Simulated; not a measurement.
Single-point calculation, with input and output: CH3NSn (charge +1)

System: CH3NSn, charge +1, multiplicity 2.
Method: UKS B3LYP-D4/def2-TZVP.

Figures and captions count atoms from 1; the log counts them from 0 in places.

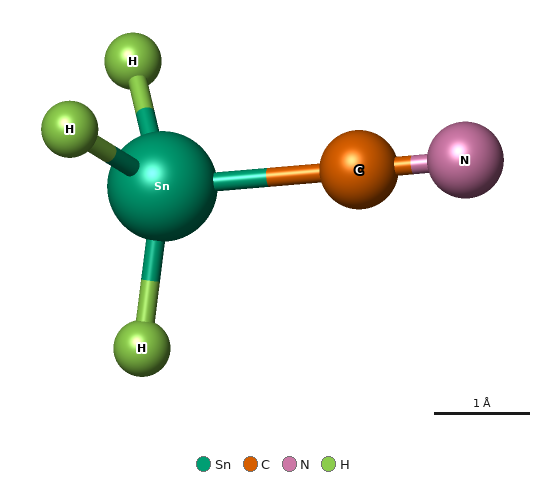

Fig. 1: The input geometry (ball-and-stick view, seen at a tilt). Sticks mark near contacts.

## Summary

| quantity | value |
| --- | --- |
| outcome | converged |
| total energy | −8397.8461 eV |
| mean-field energy | −8397.7132 eV |
| ⟨S²⟩ | 0.765 |
| largest force (length of the vector) | 2.373 eV/Å |
| hardware | 1 thread of Arm Neoverse V1, 24 GiB of memory available, shared host |
| wall time | 14 s |
| peak memory | 0.27 GiB |

## Input file
```yaml
crystal:
  periodic: [false, false, false]
  atoms:
    - { symbol: Sn, position_ang: [-0.009451, -0.010882, -0.666037] }
    - { symbol: C, position_ang: [0.024619, 0.00819, 1.459952] }
    - { symbol: "N", position_ang: [0.041118, 0.028056, 2.61252] }
    - { symbol: H, position_ang: [1.623226, 0.392631, -1.124692] }
    - { symbol: H, position_ang: [-0.735197, 1.423615, -1.289668] }
    - { symbol: H, position_ang: [-1.093097, -1.302983, -0.995824] }
magnetization:
  spin_polarized: true
  initial_magnetization: 1
total_charge: 1
basis:
  gaussian: { orbitals: def2-TZVP }
hamiltonian:
  xc: { name: B3LYP }
  dispersion: d4
output:
  forces: true
```

Launched with:
```bash
dft run input.yaml --threads 1 --pin off --max-ram 2560MiB --backend cpu --events-out ev --progress --plain --runs-dir out
```

## Output
```
Engine: dft, aarch64-unknown-linux-gnu
Functional definition: B3LYP
  parameter a0 = 0.2
  parameter ax = 0.72
  parameter ac = 0.81
  exchange = (1 - a0 - ax)*slater_x + ax*b88_x + a0*exact_x
  correlation = (1 - ac)*vwn_rpa_c + ac*lyp_c
899 factors; their error is unknown
mean field evaluation 1: about -8382.5529 eV, gradient 5.5e1 eV
mean field evaluation 2: about -8144.8142 eV, gradient 1.5e2 eV
mean field evaluation 4: about -8397.0140 eV, gradient 1.2e1 eV
mean field evaluation 8: about -8397.6490 eV, gradient 1.3e-1 eV
mean field evaluation 16: about -8397.7130 eV, gradient 6.0e-3 eV
mean field evaluation 32: about -8397.7130 eV, gradient 3.9e-5 eV
mean field -8397.71295556 eV, -308.6102589425 hartree, gradient 9.2e-6 eV, S^2 0.765215; 5 other end points of the search recorded, 0 dependent functions left out
the calculation of the forces begins
reference -8397.71321041 eV, -308.6102683080 hartree; 19, 18 occupied and 111, 112 virtual orbitals, 899 factors
Total energy: -8397.84614092 eV, -308.6151534142 hartree
Atom 0 at    -0.009451    -0.010882    -0.666037 Å, force     0.135018    -0.904682     0.609488 eV/Å
Atom 1 at     0.024619     0.008190     1.459952 Å, force     0.141999    -0.013780    -2.368269 eV/Å
Atom 2 at     0.041118     0.028056     2.612520 Å, force    -0.025174     0.070363     2.075802 eV/Å
Atom 3 at     1.623226     0.392631    -1.124692 Å, force    -0.231114    -0.052956     0.055914 eV/Å
Atom 4 at    -0.735197     1.423615    -1.289668 Å, force    -0.280495     0.643349    -0.293630 eV/Å
Atom 5 at    -1.093097    -1.302983    -0.995824 Å, force     0.259766     0.257706    -0.079304 eV/Å
Dipole moment:     0.021710     0.057901    -0.690391 e Å
```

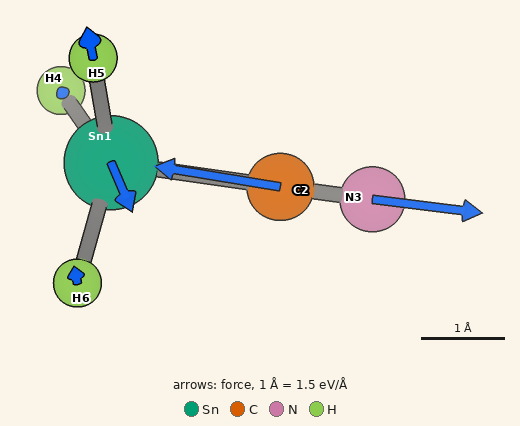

Fig. 2: Forces on the atoms as blue arrows (ball-and-stick view, seen at a tilt; atoms are numbered from 1 in the order of the input). The largest act on C2 (2.37 eV/Å); N3 (2.08 eV/Å); Sn1 (1.10 eV/Å); H5 (0.76 eV/Å). The geometry is not a stationary point of this energy.
